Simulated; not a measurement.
**VSbS: a trial structure relaxed**

Where does this trial cell of VSbS go when cell and atoms are let free?

Computed with an electronic-structure code (DFT PBE, scalar-relativistic, plane waves, PAW, unless a step's input says otherwise).

**1. The starting structure**

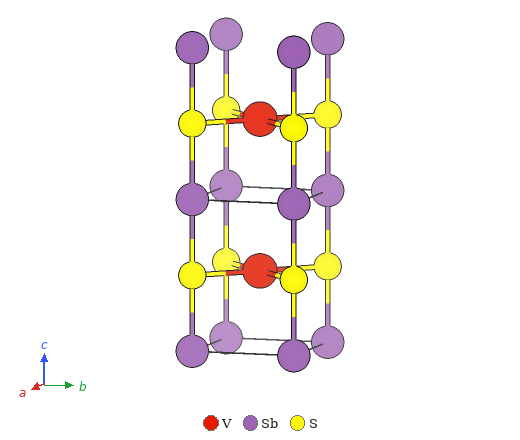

Start, viewed slightly off an axis; vanadium red, antimony purple, sulfur yellow. 1×1×2 cells are drawn. Atoms on the faces are drawn again on the opposite ones.

As a file:

```
CELL_PARAMETERS angstrom
3.72719 0.00000 0.00000
0.00000 3.72719 0.00000
0.00000 0.00000 5.33061
ATOMIC_POSITIONS crystal
V 0.50000 0.50000 0.50000
Sb 0.00000 0.00000 0.00000
S 0.00000 0.00000 0.50000
```

The cell is invented: random cell by space group and Wyckoff sites (P4/mmm, No. 123). Its size is a rough estimate.

**2. Probe: one point on a coarse mesh**

File input.yaml:

```yaml
crystal:
  lattice:
    - [3.72719003, 0.0, 0.0]
    - [0.0, 3.72719003, 0.0]
    - [0.0, 0.0, 5.33060771]
  atoms:
    - { symbol: V, position: [0.5, 0.5, 0.5], spin: 2.0 }
    - { symbol: Sb, position: [0.0, 0.0, 0.0] }
    - { symbol: S, position: [0.0, 0.0, 0.5] }
basis:
  ecutwfc: 420
kpoints:
  mp_grid: { grid: [6, 6, 4] }
hamiltonian:
  xc: pbe
scf:
  occupations: { method: gaussian, width: 0.1 }
  lower_state_search: "off"
output:
  forces: true
  stress: true
  eigenvalues: true
  populations: true
magnetization:
  spin_polarized: true
```

Launch:

```bash
$ dft run input.yaml --threads 1 --pin off --max-ram 2560MiB --backend cpu --events-out ev --progress --plain --runs-dir out
```

Standard output, shortened:

```text
Warning: RAYON_NUM_THREADS=1 ignored (pool sized by the plan → 1); use --threads N
[...]
Pseudopotentials: kind: paw
Pseudopotential: V, paw, valence charge 13, recommended cutoff 420 eV (normal), V.paw
Pseudopotential: Sb, paw, valence charge 15, recommended cutoff 420 eV (normal), Sb.paw
Pseudopotential: S, paw, valence charge 6, recommended cutoff 420 eV (normal), S.paw
Functional definition: PBE
[...]
Crystal: 3 atoms, lattice volume = 74.053 Å³
Basis set: ecut = 420 eV, 1449 PW (Γ), exchange–correlation on 50×50×72 points (8 copies of the dense FFT grid, shifted against one another)
Bands: 22, of which v1, the nominal top of the filled ones, is band 17 counted from 1 (16 counted from 0)
Symmetry: 16 space group operations
[...]
E sigma→0 (E₀):  -10298.148443 eV
Entropy (-TS):   -0.018579 eV (-6.193 meV/atom)
Fermi energy:    8.891853 eV
[...]
--- Forces (eV/Å), atoms counted from 1 ---
  atom   1  V      0.00000000    -0.00000000     0.00000000
  atom   2  Sb    -0.00000000    -0.00000000     0.00000000
  atom   3  S     -0.00000000     0.00000000     0.00000000
[...]
--- Stress (GPa, compression-positive) ---
       -9.932023       0.000000       0.000000
        0.000000      -9.932023       0.000000
        0.000000       0.000000       6.867273
  P = ⅓ Tr σ = -4.3323 GPa (-43.323 kbar)
--- Band table (eV; the first three rows and the last of 60) ---
[... band rows left out ...]
[...]
--- Löwdin populations: 3 sites ---
  site symbol       q [e]    m [muB]
     0      V     12.2790     3.2392
     1     Sb     15.0276    -0.2357
     2      S      6.5068    -0.0809
  spilling = 0.005487 (of n_electrons = 34.000000)
```

It took 21 s on 1 thread of Arm Neoverse N1, shared host; peak memory 0.39 GiB.

Per atom:

| atom | moment in the atom's sphere (μB) | Löwdin electrons |
| --- | --- | --- |
| V1 | 2.64 | 12.28 |
| Sb2 | -0.09 | 15.03 |
| S3 | -0.04 | 6.51 |

The Löwdin counts miss 0.19 of the 34 electrons, which the atomic orbitals do not span, so they are no charges.

The probe gives pressure -4.3 GPa, largest force 0.00 eV/Å, gap on this mesh none (metal). A cheap, loose relaxation comes first.

**3. Coarse relaxation**

Changes to input.yaml since step 2:

```diff
@@ -25 +25,6 @@
   spin_polarized: true
+relax:
+  adjacent_minimum: "off"
+  f_tol: 0.04
+  max_steps: 70
+  cell: { stress_tol: 0.4 }
```

Launch:

```bash
$ dft run input.yaml --threads 1 --pin off --max-ram 2560MiB --backend cpu --events-out ev --progress --plain --runs-dir out
```

Standard output:

```text
Warning: RAYON_NUM_THREADS=1 ignored (pool sized by the plan → 1); use --threads N
Engine: dft, aarch64-unknown-linux-gnu
[... 5 set-up lines as earlier in the session ...]
  parameter kappa = 0.804
  parameter beta = 0.06672455060314922
  exchange = pbe_x(kappa = kappa, mu = beta*pi^2/3)
  correlation = pbe_c(beta = beta)
Crystal: 3 atoms, lattice volume = 74.053 Å³
Basis set: ecut = 420 eV, 1449 PW (Γ), exchange–correlation on 50×50×72 points (8 copies of the dense FFT grid, shifted against one another)
Bands: 22, of which v1, the nominal top of the filled ones, is band 17 counted from 1 (16 counted from 0)
[... 1 set-up line as earlier in the session ...]
Space group: P4/mmm (ITA 123), of the structure as read, at distance tolerance 4.2e-5 Å
Magnetic group: BNS 123.339 (UNI 999), of the structure as read, at distance tolerance 4.2e-5 Å
k-points: 30 of 144
Non-local potential: V, projectors of the file, l = 0: 3, l = 1: 2, l = 2: 3, l = 3: 1
Non-local potential: Sb, projectors of the file, l = 0: 2, l = 1: 2, l = 2: 2, l = 3: 2
Non-local potential: S, projectors of the file, l = 0: 2, l = 1: 2, l = 2: 2
PAW form: soft (Blöchl's): semilocal exchange-correlation on the pseudo side does not see the compensation charge
PAW one-centre angular grid: V, 590 points (default); XC on 64 Gauss nodes
PAW one-centre angular grid: Sb, 590 points (default); XC on 64 Gauss nodes
PAW one-centre angular grid: S, 110 points (default); XC on 64 Gauss nodes
Initial density: superposition of atomic densities (chi_scale 0.1, normalization cell, long waves kept (reshape's long-wave potential 0.00 eV rms))
Starting moments: Σ|m| = 2 μB on 1 of 3 sites
Initial wavefunctions: pseudopotential atomic-orbital guess
Functional: x = pbe(κ = 0.804, μ = 0.2195149727645171), c = pbe(β = 0.06672455060314922)
SCF iter   1: F=—  HF=-10301.353412 eV  |F-HF|=—  |Δ(HF+E_count)|=         —  Δρ=1.36e-1 (↑1.36e-1 ↓4.47e-2)  dr2=4.08e1  dr2_m=1.60e0  M=3.395 μB ∫|m|=3.564 μB  β_m=1.00  ethr=3.10e-3  ⟨swp⟩=4.8  Hψ=5363  notcnv=0
preconditioner: auto → Kerker (q_TF=auto, 2.396 Å⁻¹)  [metal: Δε(μ)=0.053 eV  Ē_g=5.870 eV  σ=0.100 eV  W_gap=0.29  n_scr=20 (ndim 8)  ℏωp=17.3 eV  f_vac=0.000  D(μ)=2.58/eV (n_scr^D=20)]
spin=Collinear: Kerker preconditioning applied to the charge; magnetization (m = ρ↑ − ρ↓) channel mixes plain (no charge-response kernel on spin).
SCF iter   2: F=—  HF=-10298.116228 eV  |F-HF|=—  |Δ(HF+E_count)|=    3.24e0  Δρ=4.98e-2 (↑4.98e-2 ↓9.23e-3)  dr2=1.52e0  dr2_m=4.29e-1  M=2.646 μB ∫|m|=2.998 μB  β_m=0.30  ethr=3.10e-3  ⟨swp⟩=3.1  Hψ=3392  notcnv=0  defer=20
SCF iter   3: F=—  HF=-10298.033776 eV  |F-HF|=—  |Δ(HF+E_count)|=   8.25e-2  Δρ=1.45e-2 (↑1.45e-2 ↓6.63e-3)  dr2=4.74e-1  dr2_m=3.14e-2  M=3.136 μB ∫|m|=3.433 μB  β_m=1.00  ethr=3.10e-3  ⟨swp⟩=2.2  Hψ=2422  notcnv=0  defer=31
SCF iter   4: F=—  HF=-10298.149242 eV  |F-HF|=—  |Δ(HF+E_count)|=   1.15e-1  Δρ=2.14e-2 (↑2.14e-2 ↓5.71e-3)  dr2=7.74e-1  dr2_m=8.77e-2  M=2.692 μB ∫|m|=3.191 μB  β_m=0.30  ethr=1.40e-3  ⟨swp⟩=2.8  Hψ=2743  notcnv=0  defer=33
SCF iter   5: F=—  HF=-10298.104244 eV  |F-HF|=—  |Δ(HF+E_count)|=   4.50e-2  Δρ=4.04e-3 (↑4.04e-3 ↓1.62e-3)  dr2=4.54e-3  dr2_m=3.65e-3  M=2.980 μB ∫|m|=3.411 μB  β_m=1.00  ethr=1.40e-3  ⟨swp⟩=2.1  Hψ=1919  notcnv=0  defer=43
SCF iter   6: F=—  HF=-10298.126215 eV  |F-HF|=—  |Δ(HF+E_count)|=   2.20e-2  Δρ=2.97e-3 (↑2.97e-3 ↓8.98e-4)  dr2=7.83e-3  dr2_m=1.25e-3  M=2.953 μB ∫|m|=3.426 μB  β_m=0.30  ethr=1.34e-5  ⟨swp⟩=2.0  Hψ=2611  notcnv=0  defer=43
SCF iter   7: F=—  HF=-10298.139600 eV  |F-HF|=—  |Δ(HF+E_count)|=   1.34e-2  Δρ=3.09e-3 (↑3.09e-3 ↓8.30e-4)  dr2=8.56e-3  dr2_m=2.27e-3  M=3.015 μB ∫|m|=3.470 μB  β_m=1.00  ethr=1.34e-5  ⟨swp⟩=2.1  Hψ=1820  notcnv=0  defer=43
SCF iter   8: F=—  HF=-10298.146095 eV  |F-HF|=—  |Δ(HF+E_count)|=   6.50e-3  Δρ=1.21e-3 (↑1.21e-3 ↓7.11e-4)  dr2=1.49e-3  dr2_m=1.97e-4  M=2.999 μB ∫|m|=3.466 μB  β_m=0.30  ethr=1.34e-5  ⟨swp⟩=1.8  Hψ=1527  notcnv=0  defer=43
SCF iter   9: F=—  HF=-10298.150842 eV  |F-HF|=—  |Δ(HF+E_count)|=   4.75e-3  Δρ=2.48e-3 (↑2.48e-3 ↓9.60e-4)  dr2=7.59e-3  dr2_m=1.27e-3  M=2.955 μB ∫|m|=3.438 μB  β_m=0.30  ethr=4.39e-6  ⟨swp⟩=2.0  Hψ=2482  notcnv=0  defer=43
SCF iter  10: F=—  HF=-10298.154135 eV  |F-HF|=—  |Δ(HF+E_count)|=   3.29e-3  Δρ=8.49e-4 (↑8.49e-4 ↓2.33e-4)  dr2=1.78e-4  dr2_m=1.76e-4  M=2.987 μB ∫|m|=3.458 μB  β_m=1.00  ethr=4.39e-6  ⟨swp⟩=2.8  Hψ=2274  notcnv=0  defer=43
SCF iter  11: F=—  HF=-10298.155724 eV  |F-HF|=—  |Δ(HF+E_count)|=   1.59e-3  Δρ=5.96e-4 (↑5.96e-4 ↓1.67e-4)  dr2=3.57e-4  dr2_m=3.48e-5  M=2.989 μB ∫|m|=3.460 μB  β_m=1.00  ethr=5.24e-7  ⟨swp⟩=2.1  Hψ=2393  notcnv=0  defer=43
SCF iter  12: F=—  HF=-10298.156597 eV  |F-HF|=—  |Δ(HF+E_count)|=   8.73e-4  Δρ=4.47e-4 (↑4.47e-4 ↓2.23e-4)  dr2=6.35e-5  dr2_m=2.96e-5  M=2.981 μB ∫|m|=3.455 μB  β_m=0.30  ethr=5.24e-7  ⟨swp⟩=1.9  Hψ=1644  notcnv=0  defer=43
SCF iter  13: F=—  HF=-10298.157129 eV  |F-HF|=—  |Δ(HF+E_count)|=   5.32e-4  Δρ=4.35e-4 (↑4.35e-4 ↓1.96e-4)  dr2=1.23e-4  dr2_m=1.36e-5  M=2.984 μB ∫|m|=3.457 μB  β_m=1.00  ethr=1.87e-7  ⟨swp⟩=1.7  Hψ=1452  notcnv=0  defer=43
SCF iter  14: F=—  HF=-10298.157341 eV  |F-HF|=—  |Δ(HF+E_count)|=   2.12e-4  Δρ=1.95e-4 (↑1.22e-4 ↓1.95e-4)  dr2=1.85e-5  dr2_m=4.81e-6  M=2.981 μB ∫|m|=3.455 μB  β_m=0.30  ethr=1.87e-7  ⟨swp⟩=2.0  Hψ=2329  notcnv=0  defer=43
SCF iter  15: F=—  HF=-10298.157530 eV  |F-HF|=—  |Δ(HF+E_count)|=   1.90e-4  Δρ=1.53e-4 (↑1.53e-4 ↓6.45e-5)  dr2=3.92e-6  dr2_m=5.99e-6  M=2.980 μB ∫|m|=3.454 μB  β_m=0.30  ethr=5.43e-8  ⟨swp⟩=2.0  Hψ=2294  notcnv=0  defer=43
Mixer restart at iter 15: flushing history
spin-set hold released at iteration 15 (settled: charge residual and site-moment steps within their bounds): the magnetisation degrees of freedom join the quasi-Newton model from the next iteration; the mixer history was flushed
SCF iter  16: F=—  HF=-10298.157616 eV  |F-HF|=—  |Δ(HF+E_count)|=   8.51e-5  Δρ=1.53e-4 (↑1.53e-4 ↓5.01e-5)  dr2=4.48e-6  dr2_m=5.33e-6  M=2.980 μB ∫|m|=3.453 μB  β_m=0.65  ethr=1.15e-8  ⟨swp⟩=2.0  Hψ=1623  notcnv=0  defer=43
SCF iter  17: F=—  HF=-10298.157730 eV  |F-HF|=—  |Δ(HF+E_count)|=   1.14e-4  Δρ=9.08e-5 (↑9.08e-5 ↓1.24e-5)  dr2=2.30e-6  dr2_m=1.41e-6  M=2.979 μB ∫|m|=3.452 μB  β_m=0.82  ethr=1.15e-8  ⟨swp⟩=2.0  Hψ=2331  notcnv=0  defer=43
SCF iter  18: F=—  HF=-10298.157734 eV  |F-HF|=—  |Δ(HF+E_count)|=   4.14e-6  Δρ=1.05e-4 (↑1.05e-4 ↓1.68e-5)  dr2=1.43e-5  dr2_m=1.80e-6  M=2.977 μB ∫|m|=3.450 μB  β_m=0.82  ethr=6.76e-9  ⟨swp⟩=2.0  Hψ=2329  notcnv=0  defer=43
SCF iter  19: F=—  HF=-10298.157733 eV  |F-HF|=—  |Δ(HF+E_count)|=   9.74e-7  Δρ=1.42e-5 (↑1.42e-5 ↓4.09e-6)  dr2=1.35e-7  dr2_m=3.17e-8  M=2.979 μB ∫|m|=3.451 μB  β_m=0.91  ethr=6.76e-9  ⟨swp⟩=2.0  Hψ=2209  notcnv=0  defer=43
SCF iter  20: F=-10298.157733 eV  HF=-10298.157733 eV  |F-HF|=1.58e-9  |Δ(HF+E_count)|=   4.83e-8  Δρ=5.45e-6 (↑5.45e-6 ↓1.84e-6)  dr2=2.54e-8  dr2_m=4.99e-9  M=2.978 μB ∫|m|=3.451 μB  ethr=2.94e-10  ⟨swp⟩=6.7  Hψ=5127  notcnv=0
SCF 1 converged in 20 iterations: F = -10298.157733 eV  dr2 = 2.54e-8
relax step   1: F+E_penalty+E_count = -10298.15773283 eV  Δ(F+E_penalty+E_count) = +0.000e0 eV  max|allowed force component| = 3.056e-28 eV/Å  Δτ_max = 0.0000 Å  P = -4.332 GPa  Ω = 74.053 Å³  (20 SCF iters, dr2 threshold 1.00e-7 eV, accepted)
[... from here on, the SCF cycles and remarks between the steps are left out ...]
relax step   2: F+E_penalty+E_count = -10298.59546684 eV  Δ(F+E_penalty+E_count) = -4.377e-1 eV  max|allowed force component| = 1.693e-29 eV/Å  Δτ_max = 0.0000 Å  P = -2.290 GPa  Ω = 69.086 Å³  energy of the carried Pulay correction = +9.003e-4 eV  (9 SCF iters, dr2 threshold 3.00e-7 eV, accepted)
relax step   3: F+E_penalty+E_count = -10298.78312546 eV  Δ(F+E_penalty+E_count) = -1.877e-1 eV  max|allowed force component| = 7.458e-29 eV/Å  Δτ_max = 0.0000 Å  P = +1.404 GPa  Ω = 64.474 Å³  energy of the carried Pulay correction = +1.791e-3 eV  (9 SCF iters, dr2 threshold 3.00e-7 eV, accepted)
relax step   4: F+E_penalty+E_count = -10298.81903968 eV  Δ(F+E_penalty+E_count) = -3.591e-2 eV  max|allowed force component| = 1.262e-29 eV/Å  Δτ_max = 0.0000 Å  P = -0.457 GPa  Ω = 67.152 Å³  energy of the carried Pulay correction = +1.222e-3 eV  (7 SCF iters, dr2 threshold 3.00e-7 eV, accepted)
relax step   5: F+E_penalty+E_count = -10298.82474519 eV  Δ(F+E_penalty+E_count) = -5.706e-3 eV  max|allowed force component| = 8.523e-29 eV/Å  Δτ_max = 0.0000 Å  P = +0.613 GPa  Ω = 66.866 Å³  energy of the carried Pulay correction = +1.264e-3 eV  (7 SCF iters, dr2 threshold 3.00e-7 eV, accepted)
relax step   6: F+E_penalty+E_count = -10298.82701116 eV  Δ(F+E_penalty+E_count) = -2.266e-3 eV  max|allowed force component| = 2.301e-28 eV/Å  Δτ_max = 0.0000 Å  P = +0.198 GPa  Ω = 67.597 Å³  energy of the carried Pulay correction = +1.111e-3 eV  (7 SCF iters, dr2 threshold 3.00e-7 eV, accepted)
relax step   7: F+E_penalty+E_count = -10298.82578189 eV  Δ(F+E_penalty+E_count) = +1.229e-3 eV  max|allowed force component| = 7.484e-29 eV/Å  Δτ_max = 0.0000 Å  P = +0.072 GPa  Ω = 68.564 Å³  energy of the carried Pulay correction = +9.071e-4 eV  (9 SCF iters, rejected (line search))
relax step   8: F+E_penalty+E_count = -10298.82754983 eV  Δ(F+E_penalty+E_count) = -5.387e-4 eV  max|allowed force component| = 4.654e-28 eV/Å  Δτ_max = 0.0000 Å  P = +0.004 GPa  Ω = 68.039 Å³  energy of the carried Pulay correction = +1.020e-3 eV  (9 SCF iters, accepted)
relax step   9: F+E_penalty+E_count = -10298.83576548 eV  Δ(F+E_penalty+E_count) = -8.216e-3 eV  max|allowed force component| = 4.134e-28 eV/Å  Δτ_max = 0.0000 Å  P = +0.261 GPa  Ω = 68.039 Å³  stress off target by 8.14e-1 GPa  SCF on the basis re-selected at this cell (its energy is not comparable with the rows above)  (8 SCF iters)
relax step  10: F+E_penalty+E_count = -10298.84016622 eV  Δ(F+E_penalty+E_count) = -4.401e-3 eV  max|allowed force component| = 1.308e-29 eV/Å  Δτ_max = 0.0000 Å  P = +0.217 GPa  Ω = 68.954 Å³  energy of the carried Pulay correction = -1.696e-4 eV  (7 SCF iters, dr2 threshold 3.00e-7 eV, accepted)
relax step  11: F+E_penalty+E_count = -10298.84083471 eV  Δ(F+E_penalty+E_count) = -6.685e-4 eV  max|allowed force component| = 2.110e-29 eV/Å  Δτ_max = 0.0000 Å  P = +0.041 GPa  Ω = 69.785 Å³  energy of the carried Pulay correction = -3.232e-4 eV  (9 SCF iters, accepted)
relax step  12: F+E_penalty+E_count = -10298.84117566 eV  Δ(F+E_penalty+E_count) = -3.409e-4 eV  max|allowed force component| = 1.900e-29 eV/Å  Δτ_max = 0.0000 Å  P = +0.042 GPa  Ω = 69.785 Å³  stress off target by 1.01e-1 GPa  SCF on the basis re-selected at this cell (its energy is not comparable with the rows above)  (3 SCF iters)
basis re-selected at this cell: Δ(F+E_penalty+E_count) = -3.409e-4 eV, ΔP = +0.001 GPa vs the last step (what re-selecting the basis moved, of the pressure what is left beyond the Pulay correction that the steps carried, after the strain that the cell walked since its last selection, with what the two solves' SCF thresholds leave and, on support functions, any second-order correction that the steps lacked; it is no measure of the basis error at this ecutwfc). This SCF's stress stands 1.01e-1 GPa from its target on what of the cell is left free (relax.cell.stress_tol is 4.00e-1 GPa) and its largest allowed force component is 1.90e-29 eV/Å (relax.f_tol is 4.00e-2 eV/Å): within both
SCF converged after 3 iterations
Magnetization: 2.6633 μB (18.3317 up, 15.6683 down)
Absolute magnetization: 2.7765 μB (∫|ρ↑−ρ↓|, with the PAW one-centre terms)
Spin contamination: 0.0891 ħ² per cell (⟨S²⟩ above its minimum at these occupations)
Per-site moments (μB) at R_I (Å): [(2.0095315752378617, 0.9642380338556463), (0.03284101183899426, 1.3170528154075238), (-0.044674974537423265, 0.9642380338556463)]
Free energy (F): -10298.841176 eV
Harris-Foulkes:  -10298.841176 eV  (|F-HF|=2.38e-9)
Internal energy: -10298.831170 eV  (E = F + TS)
E sigma→0 (E₀):  -10298.836173 eV
Entropy (-TS):   -0.010006 eV (-3.335 meV/atom)
Fermi energy:    9.706495 eV
--- Per-component energies (eV) ---
  E_band       = -408.275246
  E_kinetic    = 649.567184
  E_local      = -3159.904921  (includes V_loc(G=0)·N_el)
  E_nonlocal   = 349.325576
  E_hartree    = 1400.113774
  E_xc         = -364.335641
  E_vxc        = -346.775704  (∫ρ·V_xc dr)
  E_paw        = -6291.037025  (= ΣΔE_a)
  E_vpaw       = -700.716178  (= ΣTr[D̂ρ^β])
  E_aug_tail   = 0.000273  (compensation charges beyond the density's cutoff)
  E_ewald      = -2882.560390
  E_smearing   = -0.010006  (= −TS)
  E_closure    = 0.000000  (closes the sum)
  Σ components = -10298.841176   (vs F -10298.841176, Δ=0.00e0)
--- Forces (eV/Å), atoms counted from 1 ---
  atom   1  V      0.00000000     0.00000000     0.00000000
  atom   2  Sb    -0.00000000    -0.00000000     0.00000000
  atom   3  S     -0.00000000    -0.00000000     0.00000000
  max |Σ_I F_I| component: 1.87e-29 eV/Å
--- Stress (GPa, compression-positive) ---
        0.101241      -0.000000       0.000000
       -0.000000       0.101241       0.000000
        0.000000       0.000000      -0.075994
  P = ⅓ Tr σ = 0.0422 GPa (0.422 kbar)
--- Band table (eV; the first three rows and the last of 60) ---
  k-point 0 ↑: bands = ["-55.5281", "-29.4503", "-29.4503", "-29.3621", "-19.8157", "-19.7974", "-19.7569", "-19.7569", "-19.7300", "-5.5546", "-1.0326", "3.5161", "6.7523", "6.8616", "6.8616", "8.5543", "8.9018", "9.0723", "9.0723", "9.9358", "12.6031", "12.6031"]
  k-point 1 ↑: bands = ["-55.5281", "-29.4503", "-29.4503", "-29.3621", "-19.8157", "-19.7973", "-19.7569", "-19.7569", "-19.7300", "-5.5362", "-1.1939", "4.1582", "6.7530", "6.8708", "6.8708", "7.7689", "8.5543", "9.0529", "9.0529", "10.1937", "12.5938", "12.5938"]
  k-point 2 ↑: bands = ["-55.5281", "-29.4503", "-29.4503", "-29.3621", "-19.8157", "-19.7972", "-19.7569", "-19.7569", "-19.7300", "-5.5174", "-1.3397", "5.3321", "6.3032", "6.7538", "6.8801", "6.8801", "8.5543", "9.0334", "9.0334", "10.2973", "12.5847", "12.5847"]
  k-point 29 ↓: bands = ["-53.3040", "-27.5617", "-27.5617", "-26.6692", "-19.7738", "-19.7738", "-19.7665", "-19.7487", "-19.6776", "-4.2592", "2.3371", "4.1972", "4.1972", "6.8334", "6.8334", "7.0897", "10.1752", "10.3372", "10.3372", "11.3391", "11.9432", "12.3629"]
--- Relaxed structure (10 steps of the walk, 9 accepted, 2 SCFs on fresh bases) ---
  F+E_penalty+E_count = -10298.84117566 eV   max|allowed force component| = 1.900e-29 eV/Å   (the final SCF, on the basis selected at the relaxed cell)
  cell:  # Å, volume = 69.7846 Å³
    - [3.3057903147506003, -4.380321263614789e-34, 0.0]
    - [-4.380321263614789e-34, 3.3057903147506003, 0.0]
    - [0.0, 0.0, 6.385710620157691]
  atoms:
    - { symbol: V, position: [0.5, 0.5, 0.5] }
    - { symbol: Sb, position: [-1.0172695779016365e-33, 8.617749845389218e-35, 0.0] }
    - { symbol: S, position: [3.607356822830234e-33, -1.980019856149494e-34, 0.5] }
--- Löwdin populations: 3 sites ---
  site symbol       q [e]    m [muB]
     0      V     12.4046     2.6473
     1     Sb     15.0332     0.0526
     2      S      6.3758    -0.1050
  spilling = 0.005482 (of n_electrons = 34.000000)
```

Run time: 2.4 min. Hardware: 1 thread of Arm Neoverse N1, shared host; peak memory 0.4 GiB.

Relaxation path:

```
step  energy from step 1 (eV/cell)  largest force component (eV/Å)  pressure (GPa)  volume (Å³)
   1                        0.0000                          0.0000           -4.33        74.05
   2                       -0.4377                          0.0000           -2.29        69.09
   3                       -0.6254                          0.0000            1.40        64.47
   4                       -0.6613                          0.0000           -0.46        67.15
   5                       -0.6670                          0.0000            0.61        66.87
   6                       -0.6693                          0.0000            0.20        67.60
   7                       -0.6680                          0.0000            0.07        68.56
   8                       -0.6698                          0.0000            0.00        68.04
   9                       -0.6780                          0.0000            0.26        68.04
  10                       -0.6824                          0.0000            0.22        68.95
  11                       -0.6831                          0.0000            0.04        69.78
  12                       -0.6834                          0.0000            0.04        69.78
```

Step 1 is the start. Steps 9, 12 each repeat the geometry before them on a plane-wave basis chosen anew, so the energy can jump there without any move. Step 7 was tried and not accepted.

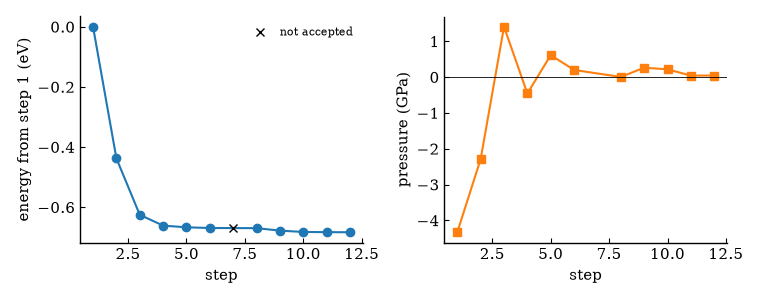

Energy and pressure along the relaxation.

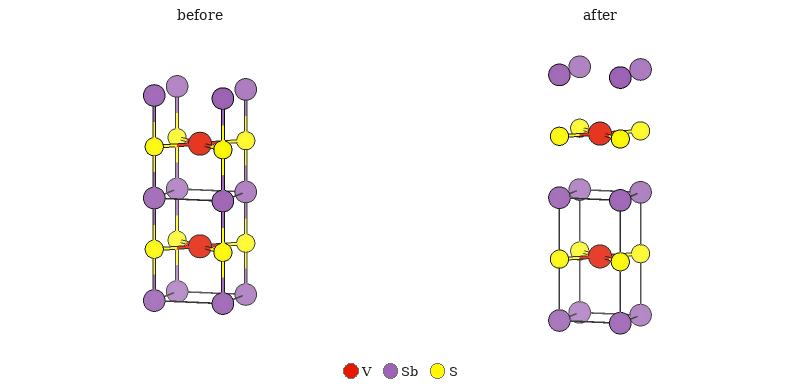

The structure before (left) and after (right) the relaxation, drawn at the same scale.

|  | before | after | change |
| --- | --- | --- | --- |
| a (Å) | 3.727 | 3.306 | -11.3 % |
| b (Å) | 3.727 | 3.306 | -11.3 % |
| c (Å) | 5.331 | 6.386 | +19.8 % |
| volume (Å³/atom) | 24.68 | 23.26 | -5.8 % |
| shortest distance (Å) | 2.636 | 2.338 | -11.3 % |
| space group (0.01 Å) | P4/mmm | P4/mmm | same |

The run keeps the 16 symmetry operations of the start, so it could not have lowered the symmetry.

Site by site:

| atom | moment in the atom's sphere (μB) | Löwdin electrons |
| --- | --- | --- |
| V1 | 2.01 | 12.40 |
| Sb2 | 0.03 | 15.03 |
| S3 | -0.04 | 6.38 |

The Löwdin counts miss 0.19 of the 34 electrons, which the atomic orbitals do not span, so they are no charges.

(Part 1 of 3 ends here.)
